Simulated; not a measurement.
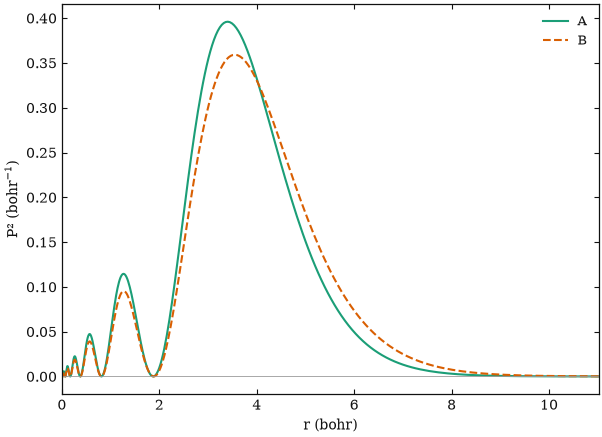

Two charge states of actinium were computed: Ac²⁺ in [Rn] 7s1 (high spin); Ac⁺ in [Rn] 7s2. All numbers are computed, not measured: scalar-relativistic Kohn-Sham, PBE, spin-polarised, spherical densities, finite nucleus (the in-house radial solver).

The plot shows P² of the 7s up orbital in both runs (large components where relativistic).

Q: Which curve belongs to which run?

Answer: A is Ac²⁺ in [Rn] 7s1 (high spin) (⟨r⟩ = 3.69 bohr, eigenvalue −15.0 eV); B is Ac⁺ in [Rn] 7s2 (⟨r⟩ = 3.94 bohr, eigenvalue −9.26 eV). Fewer electrons screen less, so the orbital shrinks.

Run times: of two timed runs behind this, the shorter needed 0.34 s of wall time and the longer 0.36 s, on one thread (processor not recorded).
